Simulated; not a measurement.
## Molecular dynamics of CH6OSSi2 (part 1 of 2)

- system: CH6OSSi2
- method: RKS r2SCANh/STO-3G

It belongs to a series of runs on one base structure; here: dynamics from the highest image of the converged band. Figures and captions count atoms from 1; the log counts them from 0 in places.

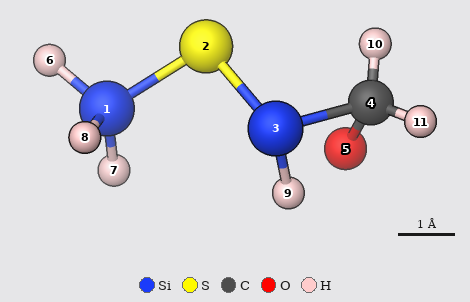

**Figure 1.** The starting structure (ball-and-stick view, seen on its broad side; atoms are numbered from 1 in the order of the input). Bond lengths as drawn: C–H 1.10 to 1.11 Å, C–O 1.42 Å, C–Si 1.90 Å, H–Si 1.44 to 1.53 Å and S–Si 2.12 to 2.13 Å.

### The input
```yaml
crystal:
  periodic: [false, false, false]
  atoms:
    - { symbol: Si, position_ang: [-1.802612, 1.075241, 1.179753] }
    - { symbol: S, position_ang: [0.071252, 1.354388, 0.220404] }
    - { symbol: Si, position_ang: [0.814472, -0.637602, 0.364866] }
    - { symbol: C, position_ang: [1.959563, -0.785714, -1.140004] }
    - { symbol: O, position_ang: [0.711741, -1.168079, -1.706175] }
    - { symbol: H, position_ang: [-2.448769, 2.36041, 1.27815] }
    - { symbol: H, position_ang: [-2.661214, 0.180197, 0.437159] }
    - { symbol: H, position_ang: [-1.649086, 0.532365, 2.510835] }
    - { symbol: H, position_ang: [-0.012274, -1.610919, -0.470386] }
    - { symbol: H, position_ang: [2.322465, 0.190956, -1.503018] }
    - { symbol: H, position_ang: [2.759761, -1.548344, -1.150982] }
basis:
  gaussian: { orbitals: STO-3G }
hamiltonian:
  xc: r2scanh
md:
  timestep: 0.5
  n_steps: 118
  ensemble: nve
  temperature: 300.0
  initial_velocities: maxwell_boltzmann
  seed: 3761
```

Launched with:
```bash
dft run input.yaml --threads 1 --pin off --max-ram 2048MiB --backend cpu --events-out ev --progress --plain --runs-dir out
```

### The program's output
```
Engine: dft, aarch64-unknown-linux-gnu
Functional definition: r2SCANh
  parameter a = 0.1
  parameter k0 = 0.174
  parameter k1 = 0.065
  parameter a1 = 4.9479
  exchange = (1 - a)*r2scan_x(k0 = k0, k1 = k1, a1 = a1) + a*exact_x
  correlation = r2scan_c
582 factors; integrals over basis functions are off by at most 1.4e-5 eV
mean field evaluation 1: about -29420.8475 eV, gradient 3.0e1 eV
mean field evaluation 2: about -29405.6726 eV, gradient 7.2e1 eV
mean field evaluation 4: about -29423.9129 eV, gradient 7.0e0 eV
mean field evaluation 8: about -29424.0661 eV, gradient 4.6e-2 eV
mean field -29424.06607109 eV, -1081.3144837642 hartree, gradient 1.9e-5 eV, S^2 0.000000; 0 other end points of the search recorded, 0 dependent functions left out
the calculation of the forces begins
reference -29424.06607742 eV, -1081.3144839968 hartree; 32, 32 occupied and 11, 11 virtual orbitals, 582 factors
md step     0: t =     0.00 fs  T =   300.0 K  F+E_penalty+E_count = -29424.06607109 eV  E_kin = 0.349002 eV  conserved = -29423.71706909 eV  (24 SCF iters)
these checks for a lower state are left out or cut short: starts, cluster_reference, orbital_swaps, neighbouring_geometries, increment
582 factors; integrals over basis functions are off by at most 1.4e-5 eV
mean field evaluation 16: about -29424.1048 eV, gradient 5.1e-1 eV
mean field -29424.05895327 eV, -1081.3142221892 hartree, gradient 2.2e-5 eV, S^2 0.000000; 0 other end points of the search recorded, 0 dependent functions left out
the calculation of the forces begins
reference -29424.05895961 eV, -1081.3142224221 hartree; 32, 32 occupied and 11, 11 virtual orbitals, 582 factors
md step     1: t =     0.50 fs  T =   294.0 K  F+E_penalty+E_count = -29424.05895327 eV  E_kin = 0.342016 eV  conserved = -29423.71693723 eV  (30 SCF iters)
[... from here on the SCF iterations and repeated set-up lines of each step are left out, up to the last step ...]
md step     2: t =     1.00 fs  T =   277.3 K  F+E_penalty+E_count = -29424.03922011 eV  E_kin = 0.322565 eV  conserved = -29423.71665499 eV  (30 SCF iters)
md step     3: t =     1.50 fs  T =   253.5 K  F+E_penalty+E_count = -29424.01122159 eV  E_kin = 0.294904 eV  conserved = -29423.71631805 eV  (30 SCF iters)
md step     4: t =     2.00 fs  T =   227.1 K  F+E_penalty+E_count = -29423.98024139 eV  E_kin = 0.264229 eV  conserved = -29423.71601275 eV  (29 SCF iters)
md step     5: t =     2.50 fs  T =   202.3 K  F+E_penalty+E_count = -29423.95111212 eV  E_kin = 0.235311 eV  conserved = -29423.71580153 eV  (23 SCF iters)
md step     6: t =     3.00 fs  T =   181.8 K  F+E_penalty+E_count = -29423.92719996 eV  E_kin = 0.211482 eV  conserved = -29423.71571787 eV  (22 SCF iters)
md step     7: t =     3.50 fs  T =   166.8 K  F+E_penalty+E_count = -29423.90985443 eV  E_kin = 0.194089 eV  conserved = -29423.71576562 eV  (22 SCF iters)
md step     8: t =     4.00 fs  T =   156.8 K  F+E_penalty+E_count = -29423.89834446 eV  E_kin = 0.182426 eV  conserved = -29423.71591893 eV  (23 SCF iters)
md step     9: t =     4.50 fs  T =   149.7 K  F+E_penalty+E_count = -29423.89028860 eV  E_kin = 0.174166 eV  conserved = -29423.71612268 eV  (23 SCF iters)
md step    10: t =     5.00 fs  T =   142.9 K  F+E_penalty+E_count = -29423.88255964 eV  E_kin = 0.166262 eV  conserved = -29423.71629800 eV  (22 SCF iters)
md step    11: t =     5.50 fs  T =   134.2 K  F+E_penalty+E_count = -29423.87253928 eV  E_kin = 0.156177 eV  conserved = -29423.71636246 eV  (30 SCF iters)
md step    12: t =     6.00 fs  T =   123.0 K  F+E_penalty+E_count = -29423.85938530 eV  E_kin = 0.143119 eV  conserved = -29423.71626618 eV  (30 SCF iters)
md step    13: t =     6.50 fs  T =   110.6 K  F+E_penalty+E_count = -29423.84474941 eV  E_kin = 0.128719 eV  conserved = -29423.71603038 eV  (23 SCF iters)
md step    14: t =     7.00 fs  T =   100.2 K  F+E_penalty+E_count = -29423.83238418 eV  E_kin = 0.116624 eV  conserved = -29423.71575976 eV  (23 SCF iters)
md step    15: t =     7.50 fs  T =    95.4 K  F+E_penalty+E_count = -29423.82652701 eV  E_kin = 0.110935 eV  conserved = -29423.71559243 eV  (23 SCF iters)
md step    16: t =     8.00 fs  T =    98.1 K  F+E_penalty+E_count = -29423.82979718 eV  E_kin = 0.114180 eV  conserved = -29423.71561721 eV  (23 SCF iters)
md step    17: t =     8.50 fs  T =   108.4 K  F+E_penalty+E_count = -29423.84186080 eV  E_kin = 0.126049 eV  conserved = -29423.71581221 eV  (23 SCF iters)
md step    18: t =     9.00 fs  T =   123.5 K  F+E_penalty+E_count = -29423.85973379 eV  E_kin = 0.143666 eV  conserved = -29423.71606752 eV  (22 SCF iters)
md step    19: t =     9.50 fs  T =   140.3 K  F+E_penalty+E_count = -29423.87942760 eV  E_kin = 0.163166 eV  conserved = -29423.71626169 eV  (24 SCF iters)
md step    20: t =    10.00 fs  T =   156.0 K  F+E_penalty+E_count = -29423.89780711 eV  E_kin = 0.181478 eV  conserved = -29423.71632958 eV  (29 SCF iters)
md step    21: t =    10.50 fs  T =   169.7 K  F+E_penalty+E_count = -29423.91364425 eV  E_kin = 0.197367 eV  conserved = -29423.71627703 eV  (29 SCF iters)
md step    22: t =    11.00 fs  T =   181.8 K  F+E_penalty+E_count = -29423.92759900 eV  E_kin = 0.211444 eV  conserved = -29423.71615471 eV  (29 SCF iters)
md step    23: t =    11.50 fs  T =   193.8 K  F+E_penalty+E_count = -29423.94148062 eV  E_kin = 0.225457 eV  conserved = -29423.71602358 eV  (28 SCF iters)
md step    24: t =    12.00 fs  T =   207.5 K  F+E_penalty+E_count = -29423.95730687 eV  E_kin = 0.241375 eV  conserved = -29423.71593231 eV  (29 SCF iters)
md step    25: t =    12.50 fs  T =   224.0 K  F+E_penalty+E_count = -29423.97652471 eV  E_kin = 0.260617 eV  conserved = -29423.71590783 eV  (29 SCF iters)
md step    26: t =    13.00 fs  T =   243.8 K  F+E_penalty+E_count = -29423.99954241 eV  E_kin = 0.283584 eV  conserved = -29423.71595874 eV  (29 SCF iters)
md step    27: t =    13.50 fs  T =   266.0 K  F+E_penalty+E_count = -29424.02557257 eV  E_kin = 0.309494 eV  conserved = -29423.71607871 eV  (28 SCF iters)
md step    28: t =    14.00 fs  T =   289.3 K  F+E_penalty+E_count = -29424.05275823 eV  E_kin = 0.336516 eV  conserved = -29423.71624185 eV  (28 SCF iters)
md step    29: t =    14.50 fs  T =   311.3 K  F+E_penalty+E_count = -29424.07859498 eV  E_kin = 0.362191 eV  conserved = -29423.71640402 eV  (28 SCF iters)
md step    30: t =    15.00 fs  T =   330.2 K  F+E_penalty+E_count = -29424.10064799 eV  E_kin = 0.384142 eV  conserved = -29423.71650570 eV  (29 SCF iters)
md step    31: t =    15.50 fs  T =   344.7 K  F+E_penalty+E_count = -29424.11750286 eV  E_kin = 0.401018 eV  conserved = -29423.71648494 eV  (29 SCF iters)
md step    32: t =    16.00 fs  T =   355.3 K  F+E_penalty+E_count = -29424.12970050 eV  E_kin = 0.413390 eV  conserved = -29423.71631098 eV  (29 SCF iters)
md step    33: t =    16.50 fs  T =   364.6 K  F+E_penalty+E_count = -29424.14017353 eV  E_kin = 0.424160 eV  conserved = -29423.71601311 eV  (30 SCF iters)
md step    34: t =    17.00 fs  T =   376.5 K  F+E_penalty+E_count = -29424.15371355 eV  E_kin = 0.438016 eV  conserved = -29423.71569803 eV  (30 SCF iters)
md step    35: t =    17.50 fs  T =   395.3 K  F+E_penalty+E_count = -29424.17532247 eV  E_kin = 0.459821 eV  conserved = -29423.71550114 eV  (30 SCF iters)
md step    36: t =    18.00 fs  T =   423.5 K  F+E_penalty+E_count = -29424.20814077 eV  E_kin = 0.492629 eV  conserved = -29423.71551162 eV  (25 SCF iters)
md step    37: t =    18.50 fs  T =   461.1 K  F+E_penalty+E_count = -29424.25208226 eV  E_kin = 0.536360 eV  conserved = -29423.71572262 eV  (30 SCF iters)
md step    38: t =    19.00 fs  T =   505.4 K  F+E_penalty+E_count = -29424.30396882 eV  E_kin = 0.587942 eV  conserved = -29423.71602655 eV  (30 SCF iters)
md step    39: t =    19.50 fs  T =   552.6 K  F+E_penalty+E_count = -29424.35911394 eV  E_kin = 0.642818 eV  conserved = -29423.71629560 eV  (29 SCF iters)
md step    40: t =    20.00 fs  T =   599.0 K  F+E_penalty+E_count = -29424.41328772 eV  E_kin = 0.696845 eV  conserved = -29423.71644319 eV  (29 SCF iters)
md step    41: t =    20.50 fs  T =   642.7 K  F+E_penalty+E_count = -29424.46407662 eV  E_kin = 0.747627 eV  conserved = -29423.71644914 eV  (30 SCF iters)
md step    42: t =    21.00 fs  T =   683.3 K  F+E_penalty+E_count = -29424.51124721 eV  E_kin = 0.794902 eV  conserved = -29423.71634542 eV  (29 SCF iters)
md step    43: t =    21.50 fs  T =   722.1 K  F+E_penalty+E_count = -29424.55628885 eV  E_kin = 0.840098 eV  conserved = -29423.71619092 eV  (29 SCF iters)
md step    44: t =    22.00 fs  T =   761.2 K  F+E_penalty+E_count = -29424.60152870 eV  E_kin = 0.885480 eV  conserved = -29423.71604863 eV  (29 SCF iters)
md step    45: t =    22.50 fs  T =   802.2 K  F+E_penalty+E_count = -29424.64915496 eV  E_kin = 0.933179 eV  conserved = -29423.71597602 eV  (30 SCF iters)
md step    46: t =    23.00 fs  T =   846.1 K  F+E_penalty+E_count = -29424.70036253 eV  E_kin = 0.984359 eV  conserved = -29423.71600325 eV  (30 SCF iters)
md step    47: t =    23.50 fs  T =   892.8 K  F+E_penalty+E_count = -29424.75481463 eV  E_kin = 1.038668 eV  conserved = -29423.71614687 eV  (28 SCF iters)
md step    48: t =    24.00 fs  T =   940.5 K  F+E_penalty+E_count = -29424.81046701 eV  E_kin = 1.094081 eV  conserved = -29423.71638642 eV  (28 SCF iters)
md step    49: t =    24.50 fs  T =   986.2 K  F+E_penalty+E_count = -29424.86390700 eV  E_kin = 1.147235 eV  conserved = -29423.71667215 eV  (28 SCF iters)
md step    50: t =    25.00 fs  T =  1026.6 K  F+E_penalty+E_count = -29424.91116039 eV  E_kin = 1.194233 eV  conserved = -29423.71692700 eV  (29 SCF iters)
md step    51: t =    25.50 fs  T =  1058.8 K  F+E_penalty+E_count = -29424.94886483 eV  E_kin = 1.231795 eV  conserved = -29423.71707032 eV  (29 SCF iters)
md step    52: t =    26.00 fs  T =  1081.8 K  F+E_penalty+E_count = -29424.97549242 eV  E_kin = 1.258449 eV  conserved = -29423.71704372 eV  (28 SCF iters)
md step    53: t =    26.50 fs  T =  1096.3 K  F+E_penalty+E_count = -29424.99217054 eV  E_kin = 1.275326 eV  conserved = -29423.71684471 eV  (28 SCF iters)
md step    54: t =    27.00 fs  T =  1105.5 K  F+E_penalty+E_count = -29425.00264493 eV  E_kin = 1.286100 eV  conserved = -29423.71654470 eV  (27 SCF iters)
md step    55: t =    27.50 fs  T =  1114.0 K  F+E_penalty+E_count = -29425.01217034 eV  E_kin = 1.295910 eV  conserved = -29423.71625984 eV  (28 SCF iters)
md step    56: t =    28.00 fs  T =  1125.7 K  F+E_penalty+E_count = -29425.02570124 eV  E_kin = 1.309603 eV  conserved = -29423.71609819 eV  (28 SCF iters)
md step    57: t =    28.50 fs  T =  1143.4 K  F+E_penalty+E_count = -29425.04623896 eV  E_kin = 1.330134 eV  conserved = -29423.71610509 eV  (26 SCF iters)
md step    58: t =    29.00 fs  T =  1167.2 K  F+E_penalty+E_count = -29425.07414598 eV  E_kin = 1.357901 eV  conserved = -29423.71624516 eV  (26 SCF iters)
md step    59: t =    29.50 fs  T =  1195.9 K  F+E_penalty+E_count = -29425.10766155 eV  E_kin = 1.391224 eV  conserved = -29423.71643790 eV  (26 SCF iters)
md step    60: t =    30.00 fs  T =  1227.1 K  F+E_penalty+E_count = -29425.14411633 eV  E_kin = 1.427509 eV  conserved = -29423.71660759 eV  (26 SCF iters)
md step    61: t =    30.50 fs  T =  1258.8 K  F+E_penalty+E_count = -29425.18110672 eV  E_kin = 1.464394 eV  conserved = -29423.71671289 eV  (26 SCF iters)
md step    62: t =    31.00 fs  T =  1289.7 K  F+E_penalty+E_count = -29425.21716159 eV  E_kin = 1.500411 eV  conserved = -29423.71675054 eV  (26 SCF iters)
md step    63: t =    31.50 fs  T =  1319.5 K  F+E_penalty+E_count = -29425.25181938 eV  E_kin = 1.535076 eV  conserved = -29423.71674341 eV  (27 SCF iters)
md step    64: t =    32.00 fs  T =  1348.3 K  F+E_penalty+E_count = -29425.28527289 eV  E_kin = 1.568543 eV  conserved = -29423.71672940 eV  (27 SCF iters)
md step    65: t =    32.50 fs  T =  1376.2 K  F+E_penalty+E_count = -29425.31778082 eV  E_kin = 1.601039 eV  conserved = -29423.71674176 eV  (27 SCF iters)
md step    66: t =    33.00 fs  T =  1403.1 K  F+E_penalty+E_count = -29425.34906636 eV  E_kin = 1.632251 eV  conserved = -29423.71681560 eV  (25 SCF iters)
md step    67: t =    33.50 fs  T =  1427.7 K  F+E_penalty+E_count = -29425.37781662 eV  E_kin = 1.660857 eV  conserved = -29423.71695991 eV  (26 SCF iters)
md step    68: t =    34.00 fs  T =  1447.8 K  F+E_penalty+E_count = -29425.40149865 eV  E_kin = 1.684329 eV  conserved = -29423.71716967 eV  (27 SCF iters)
md step    69: t =    34.50 fs  T =  1460.5 K  F+E_penalty+E_count = -29425.41651431 eV  E_kin = 1.699110 eV  conserved = -29423.71740442 eV  (27 SCF iters)
md step    70: t =    35.00 fs  T =  1462.4 K  F+E_penalty+E_count = -29425.41882723 eV  E_kin = 1.701221 eV  conserved = -29423.71760660 eV  (26 SCF iters)
md step    71: t =    35.50 fs  T =  1450.3 K  F+E_penalty+E_count = -29425.40493966 eV  E_kin = 1.687235 eV  conserved = -29423.71770436 eV  (27 SCF iters)
md step    72: t =    36.00 fs  T =  1423.0 K  F+E_penalty+E_count = -29425.37303169 eV  E_kin = 1.655388 eV  conserved = -29423.71764322 eV  (27 SCF iters)
md step    73: t =    36.50 fs  T =  1380.9 K  F+E_penalty+E_count = -29425.32382114 eV  E_kin = 1.606403 eV  conserved = -29423.71741777 eV  (27 SCF iters)
md step    74: t =    37.00 fs  T =  1326.8 K  F+E_penalty+E_count = -29425.26064345 eV  E_kin = 1.543552 eV  conserved = -29423.71709139 eV  (27 SCF iters)
md step    75: t =    37.50 fs  T =  1265.0 K  F+E_penalty+E_count = -29425.18846390 eV  E_kin = 1.471682 eV  conserved = -29423.71678209 eV  (23 SCF iters)
md step    76: t =    38.00 fs  T =  1199.6 K  F+E_penalty+E_count = -29425.11208826 eV  E_kin = 1.395488 eV  conserved = -29423.71660021 eV  (27 SCF iters)
md step    77: t =    38.50 fs  T =  1132.9 K  F+E_penalty+E_count = -29425.03447728 eV  E_kin = 1.317892 eV  conserved = -29423.71658519 eV  (27 SCF iters)
md step    78: t =    39.00 fs  T =  1065.4 K  F+E_penalty+E_count = -29424.95611699 eV  E_kin = 1.239431 eV  conserved = -29423.71668620 eV  (27 SCF iters)
md step    79: t =    39.50 fs  T =   996.2 K  F+E_penalty+E_count = -29424.87573321 eV  E_kin = 1.158931 eV  conserved = -29423.71680171 eV  (27 SCF iters)
md step    80: t =    40.00 fs  T =   924.0 K  F+E_penalty+E_count = -29424.79177968 eV  E_kin = 1.074938 eV  conserved = -29423.71684128 eV  (26 SCF iters)
md step    81: t =    40.50 fs  T =   848.5 K  F+E_penalty+E_count = -29424.70382095 eV  E_kin = 0.987063 eV  conserved = -29423.71675832 eV  (27 SCF iters)
md step    82: t =    41.00 fs  T =   770.8 K  F+E_penalty+E_count = -29424.61328275 eV  E_kin = 0.896730 eV  conserved = -29423.71655312 eV  (27 SCF iters)
md step    83: t =    41.50 fs  T =   693.9 K  F+E_penalty+E_count = -29424.52347954 eV  E_kin = 0.807218 eV  conserved = -29423.71626135 eV  (28 SCF iters)
md step    84: t =    42.00 fs  T =   621.6 K  F+E_penalty+E_count = -29424.43906503 eV  E_kin = 0.723122 eV  conserved = -29423.71594273 eV  (28 SCF iters)
md step    85: t =    42.50 fs  T =   558.3 K  F+E_penalty+E_count = -29424.36510695 eV  E_kin = 0.649444 eV  conserved = -29423.71566309 eV  (28 SCF iters)
md step    86: t =    43.00 fs  T =   507.6 K  F+E_penalty+E_count = -29424.30603290 eV  E_kin = 0.590559 eV  conserved = -29423.71547357 eV  (28 SCF iters)
md step    87: t =    43.50 fs  T =   472.2 K  F+E_penalty+E_count = -29424.26474157 eV  E_kin = 0.549315 eV  conserved = -29423.71542610 eV  (27 SCF iters)
md step    88: t =    44.00 fs  T =   452.6 K  F+E_penalty+E_count = -29424.24199749 eV  E_kin = 0.526483 eV  conserved = -29423.71551487 eV  (27 SCF iters)
md step    89: t =    44.50 fs  T =   447.6 K  F+E_penalty+E_count = -29424.23644316 eV  E_kin = 0.520733 eV  conserved = -29423.71571050 eV  (28 SCF iters)
md step    90: t =    45.00 fs  T =   454.9 K  F+E_penalty+E_count = -29424.24513477 eV  E_kin = 0.529201 eV  conserved = -29423.71593403 eV  (28 SCF iters)
md step    91: t =    45.50 fs  T =   471.5 K  F+E_penalty+E_count = -29424.26463508 eV  E_kin = 0.548524 eV  conserved = -29423.71611096 eV  (28 SCF iters)
md step    92: t =    46.00 fs  T =   495.2 K  F+E_penalty+E_count = -29424.29222314 eV  E_kin = 0.576043 eV  conserved = -29423.71618022 eV  (24 SCF iters)
md step    93: t =    46.50 fs  T =   524.9 K  F+E_penalty+E_count = -29424.32680725 eV  E_kin = 0.610674 eV  conserved = -29423.71613356 eV  (27 SCF iters)
md step    94: t =    47.00 fs  T =   561.3 K  F+E_penalty+E_count = -29424.36902207 eV  E_kin = 0.652999 eV  conserved = -29423.71602337 eV  (28 SCF iters)
md step    95: t =    47.50 fs  T =   605.6 K  F+E_penalty+E_count = -29424.42042037 eV  E_kin = 0.704490 eV  conserved = -29423.71593053 eV  (27 SCF iters)
md step    96: t =    48.00 fs  T =   658.7 K  F+E_penalty+E_count = -29424.48223781 eV  E_kin = 0.766321 eV  conserved = -29423.71591722 eV  (27 SCF iters)
md step    97: t =    48.50 fs  T =   720.7 K  F+E_penalty+E_count = -29424.55445842 eV  E_kin = 0.838449 eV  conserved = -29423.71600928 eV  (27 SCF iters)
md step    98: t =    49.00 fs  T =   790.3 K  F+E_penalty+E_count = -29424.63553405 eV  E_kin = 0.919360 eV  conserved = -29423.71617384 eV  (27 SCF iters)
md step    99: t =    49.50 fs  T =   865.0 K  F+E_penalty+E_count = -29424.72272565 eV  E_kin = 1.006335 eV  conserved = -29423.71639056 eV  (27 SCF iters)
md step   100: t =    50.00 fs  T =   942.0 K  F+E_penalty+E_count = -29424.81254566 eV  E_kin = 1.095914 eV  conserved = -29423.71663142 eV  (27 SCF iters)
md step   101: t =    50.50 fs  T =  1018.1 K  F+E_penalty+E_count = -29424.90128201 eV  E_kin = 1.184425 eV  conserved = -29423.71685695 eV  (27 SCF iters)
md step   102: t =    51.00 fs  T =  1090.5 K  F+E_penalty+E_count = -29424.98561896 eV  E_kin = 1.268590 eV  conserved = -29423.71702866 eV  (27 SCF iters)
md step   103: t =    51.50 fs  T =  1157.1 K  F+E_penalty+E_count = -29425.06321955 eV  E_kin = 1.346096 eV  conserved = -29423.71712336 eV  (27 SCF iters)
md step   104: t =    52.00 fs  T =  1217.1 K  F+E_penalty+E_count = -29425.13304016 eV  E_kin = 1.415895 eV  conserved = -29423.71714562 eV  (26 SCF iters)
md step   105: t =    52.50 fs  T =  1270.5 K  F+E_penalty+E_count = -29425.19520046 eV  E_kin = 1.478072 eV  conserved = -29423.71712875 eV  (26 SCF iters)
md step   106: t =    53.00 fs  T =  1318.0 K  F+E_penalty+E_count = -29425.25044248 eV  E_kin = 1.533330 eV  conserved = -29423.71711209 eV  (27 SCF iters)
md step   107: t =    53.50 fs  T =  1360.2 K  F+E_penalty+E_count = -29425.29946467 eV  E_kin = 1.582333 eV  conserved = -29423.71713155 eV  (27 SCF iters)
md step   108: t =    54.00 fs  T =  1397.0 K  F+E_penalty+E_count = -29425.34236203 eV  E_kin = 1.625163 eV  conserved = -29423.71719889 eV  (27 SCF iters)
md step   109: t =    54.50 fs  T =  1427.9 K  F+E_penalty+E_count = -29425.37842514 eV  E_kin = 1.661126 eV  conserved = -29423.71729896 eV  (27 SCF iters)
md step   110: t =    55.00 fs  T =  1451.9 K  F+E_penalty+E_count = -29425.40638952 eV  E_kin = 1.688998 eV  conserved = -29423.71739182 eV  (24 SCF iters)
md step   111: t =    55.50 fs  T =  1467.9 K  F+E_penalty+E_count = -29425.42505907 eV  E_kin = 1.707629 eV  conserved = -29423.71742977 eV  (27 SCF iters)
md step   112: t =    56.00 fs  T =  1475.6 K  F+E_penalty+E_count = -29425.43404127 eV  E_kin = 1.716660 eV  conserved = -29423.71738130 eV  (27 SCF iters)
md step   113: t =    56.50 fs  T =  1475.9 K  F+E_penalty+E_count = -29425.43421444 eV  E_kin = 1.716961 eV  conserved = -29423.71725346 eV  (27 SCF iters)
md step   114: t =    57.00 fs  T =  1470.4 K  F+E_penalty+E_count = -29425.42761506 eV  E_kin = 1.710520 eV  conserved = -29423.71709463 eV  (27 SCF iters)
md step   115: t =    57.50 fs  T =  1461.1 K  F+E_penalty+E_count = -29425.41671837 eV  E_kin = 1.699754 eV  conserved = -29423.71696476 eV  (27 SCF iters)
md step   116: t =    58.00 fs  T =  1449.7 K  F+E_penalty+E_count = -29425.40346079 eV  E_kin = 1.686547 eV  conserved = -29423.71691417 eV  (26 SCF iters)
```

Cost: the r2SCANh/STO-3G dynamics run behind this (11 atoms in its input) took 9.5 min (wall time) on one thread of Arm Neoverse V1, with a peak memory of 0.14 GiB. The host was shared, so the time is rough. The program was a development build.
